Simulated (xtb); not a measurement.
**One shape, several levels: C2H2FNS2 (SMILES N#CSC(F)S)**

Wanted: a comparison of 4 runs (GFN2-xTB) of C2H2FNS2. 

Program for the calculation: xtb 6.7.1 later snapshot.

## 1. Starting point

C2H2FNS2 has 8 atoms, charge 0, and is taken as a singlet. As SMILES, `N#CSC(F)S`. Geometry: relaxed at GFN2-xTB. This is one conformer, not always the lowest.

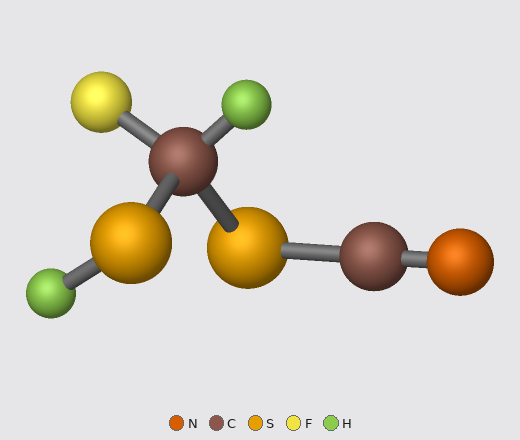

Viewed from a chosen angle; nitrogen orange, carbon brown, sulfur amber, fluorine yellow, hydrogen green.

## 2. A single-point energy at GFN2-xTB (ALPB chcl3) (run 1)

Input file input.xyz:

```xyz
8

N     -1.91910    -1.17541     1.84320
C     -0.84385    -0.94063     1.52843
S      0.73305    -0.59172     1.07226
C      0.28243     0.65315    -0.24859
F      1.32115     1.50621    -0.34748
S     -0.10213    -0.10116    -1.85204
H     -0.60390     1.20206     0.08205
H      1.13234    -0.55250    -2.07783
```

The run is started by

```console
$ xtb input.xyz --chrg 0 --gfn 2 --alpb chcl3 | tee out.txt
```

Log:

```text
* xtb version 6.7.1
[...]
      * Solvation model:               ALPB
        Solvent                        chcl3
[...]
        Solvent mass                       1.1938E+02 g/mol
[...]
          :  # basis functions                  38          :
[...]
          :  # electrons                        34          :
[...]
          :  Hamiltonian                  GFN2-xTB          :
[...]
          :  net charge                          0          :
          :  unpaired electrons                  0          :
[...]
         ::                     SUMMARY                     ::
         :::::::::::::::::::::::::::::::::::::::::::::::::::::
         :: total energy             -19.388203457746 Eh    ::
         :: w/o Gsasa/hb/shift       -19.379507126102 Eh    ::
         :: gradient norm              0.009157828915 Eh/a0 ::
         :: HOMO-LUMO gap              3.209502289707 eV    ::
         ::.................................................::
         :: SCC energy               -19.557466651505 Eh    ::
         :: -> isotropic ES            0.027533723507 Eh    ::
         :: -> anisotropic ES          0.005500345163 Eh    ::
         :: -> anisotropic XC          0.014530783235 Eh    ::
         :: -> dispersion             -0.006332452921 Eh    ::
         :: -> Gsolv                  -0.013332582963 Eh    ::
         ::    -> Gelec               -0.004636251319 Eh    ::
         ::    -> Gsasa               -0.012587350888 Eh    ::
         ::    -> Ghb                  0.000000000000 Eh    ::
         ::    -> Gshift               0.003891019244 Eh    ::
[...]
          | TOTAL ENERGY              -19.388203457746 Eh   |
          | GRADIENT NORM               0.009157828915 Eh/α |
          | HOMO-LUMO GAP               3.209502289707 eV   |
           -------------------------------------------------
[...]
```

Standard error:

```text
normal termination of xtb
```

It took 0.03 s on 1 thread of Arm Neoverse V1, shared host.

## 3. The energy at GFN2-xTB (ALPB dioxane) (run 2)

Input file geom.xyz:

```xyz
8
start
N     -1.91910    -1.17541     1.84320
C     -0.84385    -0.94063     1.52843
S      0.73305    -0.59172     1.07226
C      0.28243     0.65315    -0.24859
F      1.32115     1.50621    -0.34748
S     -0.10213    -0.10116    -1.85204
H     -0.60390     1.20206     0.08205
H      1.13234    -0.55250    -2.07783
```

The run is started by

```console
$ xtb geom.xyz --gfn 2 -u 0 --alpb dioxane --scc > xtb.out
```

Log:

```text
* xtb version 6.7.1
[...]
      * Solvation model:               ALPB
        Solvent                        dioxane
[...]
        Solvent mass                       8.8110E+01 g/mol
[...]
          :  # basis functions                  38          :
[...]
          :  # electrons                        34          :
[...]
          :  Hamiltonian                  GFN2-xTB          :
[...]
          :  net charge                          0          :
          :  unpaired electrons                  0          :
[...]
         ::                     SUMMARY                     ::
         :::::::::::::::::::::::::::::::::::::::::::::::::::::
         :: total energy             -19.387354485866 Eh    ::
         :: w/o Gsasa/hb/shift       -19.378944474213 Eh    ::
         :: gradient norm              0.008124337485 Eh/a0 ::
         :: HOMO-LUMO gap              3.236624053359 eV    ::
         ::.................................................::
         :: SCC energy               -19.556617679625 Eh    ::
         :: -> isotropic ES            0.027699869648 Eh    ::
         :: -> anisotropic ES          0.005366385467 Eh    ::
         :: -> anisotropic XC          0.014533316528 Eh    ::
         :: -> dispersion             -0.006317647032 Eh    ::
         :: -> Gsolv                  -0.012662959067 Eh    ::
         ::    -> Gelec               -0.004252947415 Eh    ::
         ::    -> Gsasa               -0.010055929466 Eh    ::
         ::    -> Ghb                 -0.001125190164 Eh    ::
         ::    -> Gshift               0.002771107977 Eh    ::
[...]
          | TOTAL ENERGY              -19.387354485866 Eh   |
          | GRADIENT NORM               0.008124337485 Eh/α |
          | HOMO-LUMO GAP               3.236624053359 eV   |
           -------------------------------------------------
[...]
```

Standard error:

```text
normal termination of xtb
```

Run time: 0.026 s. Hardware: 1 thread of Arm Neoverse V1, shared host.

## 4. A single-point energy at GFN2-xTB (ALPB ether) (run 3)

Changes to geom.xyz since step 3:

```diff
@@ -1,3 +1,3 @@
 8
-start
+
 N     -1.91910    -1.17541     1.84320
```

The run is started by

```console
$ xtb geom.xyz --gfn 2 --alpb ether > run.log 2> xtb.err
```

Log:

```text
* xtb version 6.7.1
[...]
      * Solvation model:               ALPB
        Solvent                        ether
[...]
        Solvent mass                       7.4120E+01 g/mol
[...]
          :  # basis functions                  38          :
[...]
          :  # electrons                        34          :
[...]
          :  Hamiltonian                  GFN2-xTB          :
[...]
          :  net charge                          0          :
          :  unpaired electrons                  0          :
[...]
         ::                     SUMMARY                     ::
         :::::::::::::::::::::::::::::::::::::::::::::::::::::
         :: total energy             -19.386975289381 Eh    ::
         :: w/o Gsasa/hb/shift       -19.377517574325 Eh    ::
         :: gradient norm              0.006566298792 Eh/a0 ::
         :: HOMO-LUMO gap              3.220353570856 eV    ::
         ::.................................................::
         :: SCC energy               -19.556238483140 Eh    ::
         :: -> isotropic ES            0.026321808067 Eh    ::
         :: -> anisotropic ES          0.005240792871 Eh    ::
         :: -> anisotropic XC          0.014520741824 Eh    ::
         :: -> dispersion             -0.006322519486 Eh    ::
         :: -> Gsolv                  -0.012103195673 Eh    ::
         ::    -> Gelec               -0.002645480617 Eh    ::
         ::    -> Gsasa               -0.012828164982 Eh    ::
         ::    -> Ghb                 -0.001582987651 Eh    ::
         ::    -> Gshift               0.004953437577 Eh    ::
[...]
          | TOTAL ENERGY              -19.386975289381 Eh   |
          | GRADIENT NORM               0.006566298792 Eh/α |
          | HOMO-LUMO GAP               3.220353570856 eV   |
           -------------------------------------------------
[...]
```

Standard error:

```text
normal termination of xtb
```

Run time: 0.03 s. Hardware: 1 thread of Arm Neoverse V1, shared host.

## 5. A single-point energy at GFN2-xTB (ALPB phenol) (run 4)

Input file .CHRG:

```
0
```

Input file .UHF:

```
0
```

Input file struc.xyz:

```xyz
8

N     -1.91910    -1.17541     1.84320
C     -0.84385    -0.94063     1.52843
S      0.73305    -0.59172     1.07226
C      0.28243     0.65315    -0.24859
F      1.32115     1.50621    -0.34748
S     -0.10213    -0.10116    -1.85204
H     -0.60390     1.20206     0.08205
H      1.13234    -0.55250    -2.07783
```

The run is started by

```console
$ xtb struc.xyz --scc --alpb phenol --gfn 2 > struc.out
```

Log:

```text
* xtb version 6.7.1
[...]
      * Solvation model:               ALPB
        Solvent                        phenol
[...]
        Solvent mass                       9.4110E+01 g/mol
[...]
          :  # basis functions                  38          :
[...]
          :  # electrons                        34          :
[...]
          :  Hamiltonian                  GFN2-xTB          :
[...]
          :  net charge                          0          :
          :  unpaired electrons                  0          :
[...]
         ::                     SUMMARY                     ::
         :::::::::::::::::::::::::::::::::::::::::::::::::::::
         :: total energy             -19.386643206638 Eh    ::
         :: w/o Gsasa/hb/shift       -19.379269644224 Eh    ::
         :: gradient norm              0.011155752714 Eh/a0 ::
         :: HOMO-LUMO gap              3.209626801924 eV    ::
         ::.................................................::
         :: SCC energy               -19.555906400398 Eh    ::
         :: -> isotropic ES            0.028722733231 Eh    ::
         :: -> anisotropic ES          0.005655278512 Eh    ::
         :: -> anisotropic XC          0.014416485598 Eh    ::
         :: -> dispersion             -0.006330188515 Eh    ::
         :: -> Gsolv                  -0.012173144831 Eh    ::
         ::    -> Gelec               -0.004799582417 Eh    ::
         ::    -> Gsasa               -0.008886049282 Eh    ::
         ::    -> Ghb                 -0.000915200956 Eh    ::
         ::    -> Gshift               0.002427687824 Eh    ::
[...]
          | TOTAL ENERGY              -19.386643206638 Eh   |
          | GRADIENT NORM               0.011155752714 Eh/α |
          | HOMO-LUMO GAP               3.209626801924 eV   |
           -------------------------------------------------
[...]
```

Standard error:

```text
normal termination of xtb
```

It took 0.026 s on 1 thread of Arm Neoverse V1, shared host.

## 6. All runs side by side

```
run                    level  energy (Eh)  dipole moment (D)  HOMO energy (eV)  LUMO energy (eV)  wall time
  1    GFN2-xTB (ALPB chcl3)   -19.388203               2.63            -11.30             -8.09     0.03 s
  2  GFN2-xTB (ALPB dioxane)   -19.387354               2.61            -11.34             -8.11    0.026 s
  3    GFN2-xTB (ALPB ether)   -19.386975               2.58            -11.31             -8.09     0.03 s
  4   GFN2-xTB (ALPB phenol)   -19.386643               2.77            -11.37             -8.16    0.026 s
```

## 7. What came out

```
                             quantity          value
                  run 4: total energy   -19.38664 Eh
                 run 4: dipole moment         2.77 D
                   run 4: HOMO energy      -11.37 eV
                   run 4: LUMO energy       -8.16 eV
                 run 4: HOMO–LUMO gap        3.21 eV
             run 4: dispersion energy  -16.62 kJ/mol
    run 4: solvent term in the energy   -32.0 kJ/mol
run 4: mean polarisability (D4 model)     70.2 bohr³
```

What this shows: Over the runs the total energy spans 0.042 eV. All runs together took 0.11 s, the longest 0.03 s.
